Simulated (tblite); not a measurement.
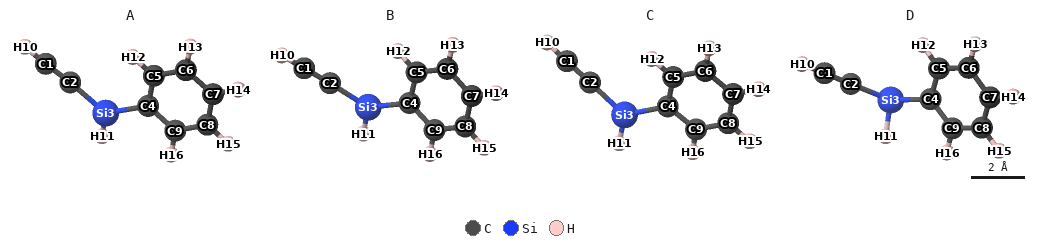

4 geometries from one relaxation of C8H7Si (multiplicity 2), in shuffled order. A ball-and-stick model, seen at a tilt.

Computed with GFN2-xTB geometry optimisation, gas phase in tblite. 

Question: Put them in the order of the run, from the start to the converged end.

Answer: D, B, A, C. They are steps 0, 38, 52, 90, at +0.177 eV, +0.038 eV, +0.019 eV relative to the last. The energy falls by 0.177 eV in 90 geometry steps. The atom that moves furthest after the best rigid fit is H10 (1.13 Å). Largest moves by element: H 1.13 Å, Si 0.90 Å, C 0.60 Å. Among the contacts that change: Si3–H11 1.489 → 1.449 Å, Si3–C4 1.878 → 1.840 Å, C2–Si3 1.851 → 1.815 Å, C4–C5 1.423 → 1.404 Å. Among the angles between lasting bonds that change: C4–Si3–H11 109.1° → 121.9°, C2–Si3–H11 111.1° → 118.6°, C2–Si3–C4 112.7° → 118.7°. Cost: 0.72 s on 1 thread of Arm Neoverse V1 (shared host).
